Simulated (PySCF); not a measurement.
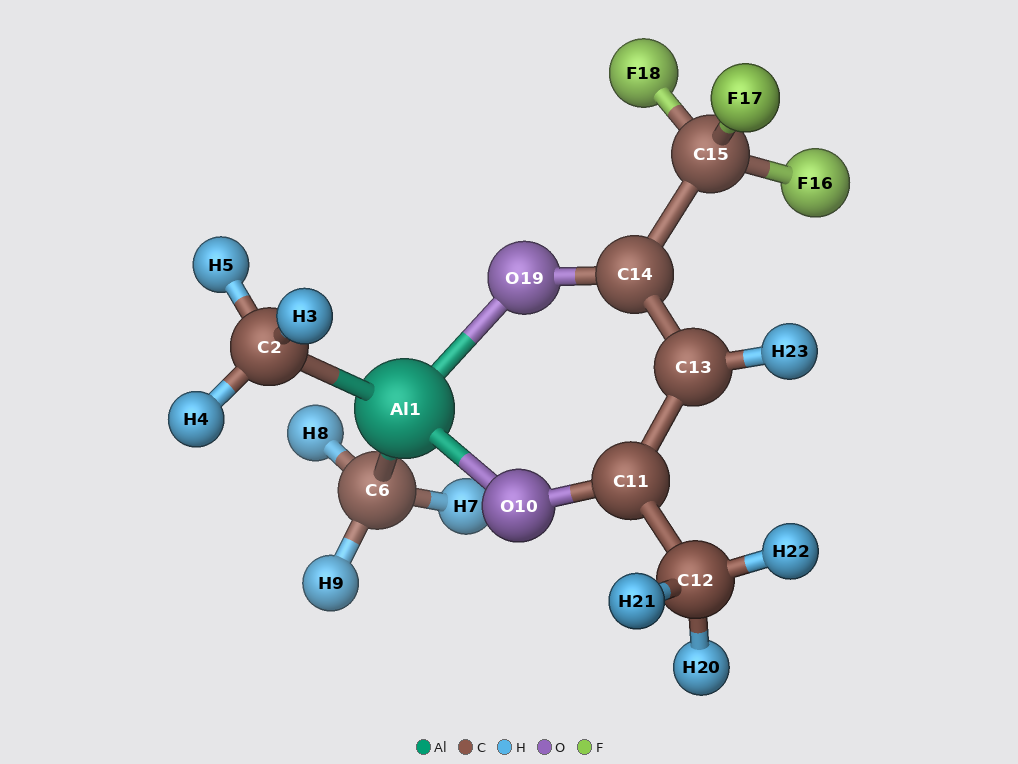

The geometry was computed by an optimisation with PBE0-D3(BJ)/def2-SVP. No frequency run is at hand to confirm it as a minimum. Level of theory: delta-SCF UKS SCAN, pcX-2 on the ionised atom (unc-x2c-TZVPall on a metal), pcseg-1 elsewhere, spin-free X2C (PySCF 2.14.0).

Give the core-electron binding energies (to vacuum; p and d levels without spin–orbit splitting) of Al1 1s, Al1 2p, C2 1s, O10 1s, C11 1s, C12 1s, C13 1s, C14 1s, C15 1s, F16 1s, O19 1s.

```tsv
atom	level	binding energy (eV)
Al1	1s	1566.2
Al1	2p	79.8
C2	1s	289.2
O10	1s	538.4
C11	1s	293.6
C12	1s	291.6
C13	1s	290.8
C14	1s	293.6
C15	1s	298.5
F16	1s	694.2
O19	1s	538.6
```

Timing: a run of the PySCF calculation behind this (23 atoms in its input) took 3.3 min on 2 threads of Intel Xeon Platinum 8488C, with a peak memory of 1.5 GiB. The host was shared with other jobs, which can slow a run.
